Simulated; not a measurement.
# K8Ta8O24C (charge −1): geometry relaxation (part 1 of 3)

The run: geometry relaxation of K8Ta8O24C (defect cell, 41 atoms in the cell, total charge −1). Method and program: DFT, PBEsol, PAW, plane waves.

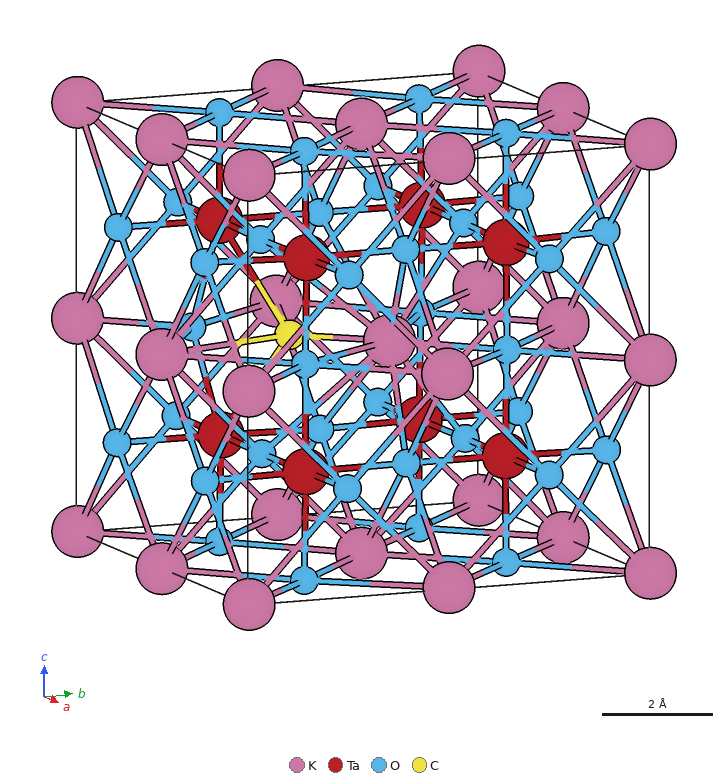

Fig. 1: The structure as given in the input (ball-and-stick view of the cell of the calculation, seen slightly off an axis). An atom can appear more than once, as a periodic image.

**The input**
```yaml
crystal:
  lattice:
    - [7.970878, 0.000000, 0.000000]
    - [0.000000, 7.970878, 0.000000]
    - [0.000000, 0.000000, 7.970878]
  atoms:
    - { symbol: K, position: [0.001400, 0.002753, 0.001608] }
    - { symbol: K, position: [0.997900, 0.003723, 0.497662] }
    - { symbol: K, position: [0.000188, 0.501305, 0.004434] }
    - { symbol: K, position: [0.999517, 0.497955, 0.502250] }
    - { symbol: K, position: [0.500603, 0.999302, 0.999855] }
    - { symbol: K, position: [0.499655, 0.999519, 0.498927] }
    - { symbol: K, position: [0.503608, 0.495435, 0.000453] }
    - { symbol: K, position: [0.548978, 0.545835, 0.499674], spin: 0.111 }
    - { symbol: Ta, position: [0.249622, 0.254017, 0.250474], spin: 0.111 }
    - { symbol: Ta, position: [0.249878, 0.249922, 0.751081], spin: 0.111 }
    - { symbol: Ta, position: [0.253234, 0.745783, 0.251045] }
    - { symbol: Ta, position: [0.249533, 0.755277, 0.749759] }
    - { symbol: Ta, position: [0.751588, 0.250614, 0.250399] }
    - { symbol: Ta, position: [0.753089, 0.252378, 0.749009] }
    - { symbol: Ta, position: [0.749035, 0.748988, 0.250925] }
    - { symbol: Ta, position: [0.746783, 0.751561, 0.747311] }
    - { symbol: O, position: [0.247912, 0.250362, 0.001578] }
    - { symbol: O, position: [0.200811, 0.202160, 0.497648], spin: 0.111 }
    - { symbol: O, position: [0.247917, 0.747826, 0.997622] }
    - { symbol: O, position: [0.254162, 0.749724, 0.500633] }
    - { symbol: O, position: [0.756178, 0.244783, 0.998094] }
    - { symbol: O, position: [0.751483, 0.249533, 0.500892] }
    - { symbol: O, position: [0.752401, 0.749303, 0.002937] }
    - { symbol: O, position: [0.752466, 0.751644, 0.498023] }
    - { symbol: O, position: [0.997409, 0.249490, 0.252656] }
    - { symbol: O, position: [0.002735, 0.251467, 0.751175] }
    - { symbol: O, position: [0.003829, 0.749338, 0.249155] }
    - { symbol: O, position: [0.998251, 0.752132, 0.751860] }
    - { symbol: O, position: [0.498657, 0.249364, 0.249288], spin: 0.111 }
    - { symbol: O, position: [0.501872, 0.244720, 0.749256], spin: 0.111 }
    - { symbol: O, position: [0.500626, 0.755120, 0.248754] }
    - { symbol: O, position: [0.499341, 0.751502, 0.750669] }
    - { symbol: O, position: [0.252245, 0.993903, 0.251542] }
    - { symbol: O, position: [0.247806, 0.998919, 0.752424] }
    - { symbol: O, position: [0.251816, 0.499488, 0.246607], spin: 0.111 }
    - { symbol: O, position: [0.249817, 0.499148, 0.751152], spin: 0.111 }
    - { symbol: O, position: [0.749772, 0.000869, 0.246402] }
    - { symbol: O, position: [0.755727, 0.997056, 0.756973] }
    - { symbol: O, position: [0.748045, 0.503032, 0.251263] }
    - { symbol: O, position: [0.752682, 0.499258, 0.750477] }
    - { symbol: C, position: [0.379428, 0.368970, 0.497692], spin: 0.111 }
  symmetry: { detect: false }
kpoints:
  mp_grid: { grid: [1, 1, 1], shift: [0.25, 0.25, 0.25] }
hamiltonian:
  xc: pbesol
total_charge: -1
magnetization:
  spin_polarized: true
scf:
  occupations: { method: fermi_dirac, width: 0.01 }
relax:
  f_tol: 0.03
  max_steps: 80
  escape_saddle: false
  adjacent_minimum: "off"
output:
  forces: true
  eigenvalues: true
  populations: true
  charged_corrections: { epsilon: 200 }
```

Hardware: 1 × NVIDIA H100 80GB HBM3, 4 threads of AMD EPYC, 45 GiB of memory available, shared host.

Launched with:
```bash
dft run in.yaml --threads 4 --pin off --max-ram 42750MiB --runs-dir r --events-out ev --progress --plain --backend cuda --devices 0, --max-vram 37GiB
```

**Output**
```
Pseudopotentials: kind: paw
Functional definition: PBEsol
  exchange = pbesol_x
  correlation = pbesol_c
Crystal: 41 atoms, lattice volume = 506.429 Å³
Basis set: ecut = 420 eV, 9843 PW (Γ), exchange–correlation on 108×108×108 points (8 copies of the dense FFT grid, shifted against one another)
Bands: 204, of which v1, the nominal top of the filled ones, is band 163 counted from 1 (162 counted from 0)
Symmetry: 1 space group operations
k-points: 1
Non-local potential: K, projectors of the file, l = 0: 3, l = 1: 2, l = 2: 2
Non-local potential: Ta, projectors of the file, l = 0: 3, l = 1: 2, l = 2: 2, l = 3: 1
Non-local potential: O, projectors of the file, l = 0: 2, l = 1: 2, l = 2: 1
Non-local potential: C, projectors of the file, l = 0: 2, l = 1: 2, l = 2: 1
PAW form: soft (Blöchl's): semilocal exchange-correlation on the pseudo side does not see the compensation charge
PAW frozen core: K, regenerated for the run's functional, and the local potential with it (the file was generated under x = pbe(κ = 0.804, μ = 0.2195149727645171), c = pbe(β = 0.06672455060314922))
PAW frozen core: Ta, regenerated for the run's functional, and the local potential with it (the file was generated under x = pbe(κ = 0.804, μ = 0.2195149727645171), c = pbe(β = 0.06672455060314922))
PAW frozen core: O, regenerated for the run's functional, and the local potential with it (the file was generated under x = pbe(κ = 0.804, μ = 0.2195149727645171), c = pbe(β = 0.06672455060314922))
PAW frozen core: C, regenerated for the run's functional, and the local potential with it (the file was generated under x = pbe(κ = 0.804, μ = 0.2195149727645171), c = pbe(β = 0.06672455060314922))
PAW one-centre angular grid: K, 110 points (default); XC on 64 Gauss nodes
PAW one-centre angular grid: Ta, 590 points (default); XC on 64 Gauss nodes
PAW one-centre angular grid: O, 110 points (default); XC on 64 Gauss nodes
PAW one-centre angular grid: C, 110 points (default); XC on 64 Gauss nodes
Initial density: superposition of atomic densities (chi_scale 0.1, normalization cell, long waves kept (reshape's long-wave potential 0.07 eV rms))
Starting moments: Σ|m| = 0.999 μB on 9 of 41 sites
Initial wavefunctions: pseudopotential atomic-orbital guess
Functional: x = pbesol(κ = 0.804, μ = 0.12345679012345678), c = pbesol(β = 0.046)
SCF iter   1: F=—  HF=-104310.574687 eV  |F-HF|=—  |Δ(HF+E_count)|=         —  Δρ=3.44e-2 (↑3.44e-2 ↓3.18e-2)  dr2=1.97e1  dr2_m=1.80e-1  M=0.994 μB ∫|m|=1.056 μB  β_m=0.30  ethr=3.10e-3  ⟨swp⟩=6.0  Hψ=1702  notcnv=0  defer=28
Mixer restart at iter 1: flushing history
preconditioner: auto → Resta (q_TF=auto, 2.534 Å⁻¹)  ε∞=4.7  [insulator: Δε(μ)=0.104 eV  Ē_g=13.412 eV  σ=0.010 eV  W_gap=0.99  n_scr=146 (ndim 8)  ℏωp=25.8 eV  f_vac=0.000  D(μ)=1.45/eV (n_scr^D=0)  ε∞_Penn≈4.7]
spin=Collinear: Resta preconditioning applied to the charge; magnetization (m = ρ↑ − ρ↓) channel mixes plain (no charge-response kernel on spin).
SCF iter   2: F=—  HF=-104308.164702 eV  |F-HF|=—  |Δ(HF+E_count)|=    2.41e0  Δρ=2.18e-2 (↑2.18e-2 ↓2.00e-2)  dr2=7.86e0  dr2_m=1.32e-1  M=1.000 μB ∫|m|=1.070 μB  β_m=0.52  ethr=3.10e-3  ⟨swp⟩=2.0  Hψ=590  notcnv=0  defer=69
SCF iter   3: F=—  HF=-104312.667251 eV  |F-HF|=—  |Δ(HF+E_count)|=    4.50e0  Δρ=7.72e-3 (↑7.44e-3 ↓7.72e-3)  dr2=1.11e0  dr2_m=2.56e-2  M=1.000 μB ∫|m|=1.083 μB  β_m=0.68  ethr=2.42e-3  ⟨swp⟩=2.5  Hψ=690  notcnv=0  defer=69
SCF iter   4: F=—  HF=-104313.680219 eV  |F-HF|=—  |Δ(HF+E_count)|=    1.01e0  Δρ=3.09e-3 (↑2.86e-3 ↓3.09e-3)  dr2=1.49e-1  dr2_m=2.74e-3  M=1.000 μB ∫|m|=1.121 μB  β_m=0.81  ethr=3.40e-4  ⟨swp⟩=3.0  Hψ=747  notcnv=0  defer=73
SCF iter   5: F=—  HF=-104313.688363 eV  |F-HF|=—  |Δ(HF+E_count)|=         —  Δρ=2.39e-3 (↑2.39e-3 ↓2.36e-3)  dr2=9.94e-2  dr2_m=9.63e-4  M=1.000 μB ∫|m|=1.147 μB  β_m=0.81  ethr=4.59e-5  ⟨swp⟩=2.0  Hψ=663  notcnv=0  defer=73
Mixer restart at iter 5: flushing history
SCF iter   6: F=—  HF=-104313.693530 eV  |F-HF|=—  |Δ(HF+E_count)|=   5.17e-3  Δρ=2.60e-3 (↑2.60e-3 ↓2.59e-3)  dr2=1.16e-1  dr2_m=1.23e-4  M=1.000 μB ∫|m|=1.151 μB  β_m=0.58  ethr=3.06e-5  ⟨swp⟩=3.0  Hψ=698  notcnv=0  defer=73
SCF iter   7: F=—  HF=-104313.669731 eV  |F-HF|=—  |Δ(HF+E_count)|=   2.38e-2  Δρ=3.60e-4 (↑3.60e-4 ↓2.88e-4)  dr2=1.67e-3  dr2_m=1.17e-4  M=1.000 μB ∫|m|=1.151 μB  β_m=0.80  ethr=3.06e-5  ⟨swp⟩=2.0  Hψ=694  notcnv=0  defer=73
SCF iter   8: F=—  HF=-104313.665080 eV  |F-HF|=—  |Δ(HF+E_count)|=   4.65e-3  Δρ=1.52e-4 (↑1.52e-4 ↓1.52e-4)  dr2=3.27e-4  dr2_m=9.52e-7  M=1.000 μB ∫|m|=1.154 μB  β_m=0.69  ethr=5.14e-7  ⟨swp⟩=2.0  Hψ=655  notcnv=0  defer=73
SCF iter   9: F=—  HF=-104313.665058 eV  |F-HF|=—  |Δ(HF+E_count)|=   2.13e-5  Δρ=4.77e-5 (↑4.77e-5 ↓4.32e-5)  dr2=2.77e-5  dr2_m=8.23e-7  M=1.000 μB ∫|m|=1.154 μB  β_m=0.73  ethr=1.01e-7  ⟨swp⟩=2.0  Hψ=649  notcnv=0  defer=73
SCF iter  10: F=-104313.665058 eV  HF=-104313.665065 eV  |F-HF|=6.68e-6  |Δ(HF+E_count)|=   6.84e-6  Δρ=2.39e-5 (↑2.39e-5 ↓2.17e-5)  dr2=1.02e-5  dr2_m=8.28e-8  M=1.000 μB ∫|m|=1.154 μB  ethr=6.92e-9  ⟨swp⟩=12.0  Hψ=2163  notcnv=0
SCF 1 converged in 10 iterations: F = -104313.665058 eV  dr2 = 1.02e-5
  greatest PAW one-centre occupation: 1.000 electrons in one spin orbital (limit 2), on the Ta atom at site 14 (counted from 0), in its partial waves of l = 0
relax step   1: F+E_penalty+E_count = -104313.66505846 eV  Δ(F+E_penalty+E_count) = +0.000e0 eV  max|allowed force component| = 5.993e0 eV/Å  Δτ_max = 0.0000 Å  (10 SCF iters, dr2 threshold 2.25e-5 eV, accepted)
Initial density: handed on by an earlier stage of this run
Starting moments: Σ|m| = 0.999 μB on 9 of 41 sites; this step starts from the density that it was given
Initial wavefunctions: those handed on with the density
iter 1 solved again at ethr=1.14e-4 eV; its pass at ethr=3.10e-3 eV (dr2=3.69e-1 eV) is discarded
SCF iter   1: F=—  HF=-104315.866117 eV  |F-HF|=—  |Δ(HF+E_count)|=         —  Δρ=7.26e-3 (↑7.26e-3 ↓5.09e-3)  dr2=3.70e-1  dr2_m=6.57e-2  M=1.000 μB ∫|m|=1.124 μB  β_m=0.30  ethr=1.14e-4  ⟨swp⟩=2.0  Hψ=1328  notcnv=0  defer=71
preconditioner: auto → Resta (q_TF=auto, 2.534 Å⁻¹)  ε∞=4.9  [insulator: Δε(μ)=0.636 eV  Ē_g=13.096 eV  σ=0.010 eV  W_gap=1.00  n_scr=146 (ndim 8)  ℏωp=25.8 eV  f_vac=0.009  D(μ)=0.00/eV (n_scr^D=0)  ε∞_Penn≈4.9]
spin=Collinear: Resta preconditioning applied to the charge; magnetization (m = ρ↑ − ρ↓) channel mixes plain (no charge-response kernel on spin).
SCF iter   2: F=—  HF=-104315.945094 eV  |F-HF|=—  |Δ(HF+E_count)|=   7.90e-2  Δρ=5.09e-3 (↑5.09e-3 ↓3.55e-3)  dr2=1.68e-1  dr2_m=3.64e-2  M=1.000 μB ∫|m|=1.122 μB  β_m=0.61  ethr=1.14e-4  ⟨swp⟩=2.5  Hψ=570  notcnv=0  defer=71
SCF iter   3: F=—  HF=-104316.009777 eV  |F-HF|=—  |Δ(HF+E_count)|=   6.47e-2  Δρ=1.05e-3 (↑1.05e-3 ↓9.37e-4)  dr2=9.75e-3  dr2_m=1.69e-3  M=1.000 μB ∫|m|=1.116 μB  β_m=0.62  ethr=5.18e-5  ⟨swp⟩=3.0  Hψ=701  notcnv=0  defer=71
SCF iter   4: F=—  HF=-104316.011120 eV  |F-HF|=—  |Δ(HF+E_count)|=   1.34e-3  Δρ=4.86e-4 (↑4.86e-4 ↓4.07e-4)  dr2=2.25e-3  dr2_m=3.93e-4  M=1.000 μB ∫|m|=1.115 μB  β_m=0.69  ethr=3.00e-6  ⟨swp⟩=2.0  Hψ=693  notcnv=0  defer=73
SCF iter   5: F=—  HF=-104316.011914 eV  |F-HF|=—  |Δ(HF+E_count)|=   7.94e-4  Δρ=2.10e-4 (↑2.10e-4 ↓1.66e-4)  dr2=3.35e-4  dr2_m=7.12e-5  M=1.000 μB ∫|m|=1.115 μB  β_m=0.72  ethr=6.92e-7  ⟨swp⟩=2.0  Hψ=633  notcnv=0  defer=73
SCF iter   6: F=—  HF=-104316.012089 eV  |F-HF|=—  |Δ(HF+E_count)|=   1.75e-4  Δρ=5.78e-5 (↑4.98e-5 ↓5.78e-5)  dr2=2.99e-5  dr2_m=6.12e-6  M=1.000 μB ∫|m|=1.115 μB  β_m=0.75  ethr=1.03e-7  ⟨swp⟩=2.0  Hψ=653  notcnv=0  defer=73
SCF iter   7: F=-104316.012091 eV  HF=-104316.012100 eV  |F-HF|=8.66e-6  |Δ(HF+E_count)|=   1.10e-5  Δρ=2.86e-5 (↑2.45e-5 ↓2.86e-5)  dr2=1.22e-5  dr2_m=5.05e-7  M=1.000 μB ∫|m|=1.116 μB  ethr=9.20e-9  ⟨swp⟩=10.0  Hψ=1903  notcnv=0
relax step   2: F+E_penalty+E_count = -104316.01209147 eV  Δ(F+E_penalty+E_count) = -2.347e0 eV  max|allowed force component| = 5.128e0 eV/Å  Δτ_max = 0.1945 Å  (7 SCF iters, dr2 threshold 1.00e-4 eV, accepted)
preconditioner: auto → Resta (q_TF=auto, 2.534 Å⁻¹)  ε∞=4.8  [insulator: Δε(μ)=0.189 eV  Ē_g=13.190 eV  σ=0.010 eV  W_gap=1.00  n_scr=146 (ndim 8)  ℏωp=25.8 eV  f_vac=0.009  D(μ)=0.02/eV (n_scr^D=0)  ε∞_Penn≈4.8]
spin=Collinear: Resta preconditioning applied to the charge; magnetization (m = ρ↑ − ρ↓) channel mixes plain (no charge-response kernel on spin).
relax step   3: F+E_penalty+E_count = -104317.35557932 eV  Δ(F+E_penalty+E_count) = -1.343e0 eV  max|allowed force component| = 2.803e0 eV/Å  Δτ_max = 0.1949 Å  (7 SCF iters, dr2 threshold 1.00e-4 eV, accepted)
preconditioner: auto → Resta (q_TF=auto, 2.534 Å⁻¹)  ε∞=4.8  [insulator: Δε(μ)=0.148 eV  Ē_g=13.248 eV  σ=0.010 eV  W_gap=1.00  n_scr=146 (ndim 8)  ℏωp=25.8 eV  f_vac=0.008  D(μ)=0.15/eV (n_scr^D=0)  ε∞_Penn≈4.8]
spin=Collinear: Resta preconditioning applied to the charge; magnetization (m = ρ↑ − ρ↓) channel mixes plain (no charge-response kernel on spin).
relax step   4: F+E_penalty+E_count = -104317.92624626 eV  Δ(F+E_penalty+E_count) = -5.707e-1 eV  max|allowed force component| = 2.127e0 eV/Å  Δτ_max = 0.1949 Å  (8 SCF iters, dr2 threshold 1.00e-4 eV, accepted)
preconditioner: auto → Resta (q_TF=auto, 2.534 Å⁻¹)  ε∞=4.8  [insulator: Δε(μ)=0.588 eV  Ē_g=13.222 eV  σ=0.010 eV  W_gap=1.00  n_scr=146 (ndim 8)  ℏωp=25.8 eV  f_vac=0.008  D(μ)=0.00/eV (n_scr^D=0)  ε∞_Penn≈4.8]
spin=Collinear: Resta preconditioning applied to the charge; magnetization (m = ρ↑ − ρ↓) channel mixes plain (no charge-response kernel on spin).
relax step   5: F+E_penalty+E_count = -104318.23266169 eV  Δ(F+E_penalty+E_count) = -3.064e-1 eV  max|allowed force component| = 3.657e-1 eV/Å  Δτ_max = 0.1920 Å  (8 SCF iters, dr2 threshold 1.00e-4 eV, accepted)
preconditioner: auto → Resta (q_TF=auto, 2.534 Å⁻¹)  ε∞=4.8  [insulator: Δε(μ)=0.502 eV  Ē_g=13.231 eV  σ=0.010 eV  W_gap=1.00  n_scr=146 (ndim 8)  ℏωp=25.8 eV  f_vac=0.008  D(μ)=0.00/eV (n_scr^D=0)  ε∞_Penn≈4.8]
spin=Collinear: Resta preconditioning applied to the charge; magnetization (m = ρ↑ − ρ↓) channel mixes plain (no charge-response kernel on spin).
```

Time and hardware: the PBEsol relaxation behind this (41 atoms in its input) needed 24 s on one NVIDIA H100 GPU, with 4 threads of AMD EPYC 7R13. The machine was shared, and the program was a development build.
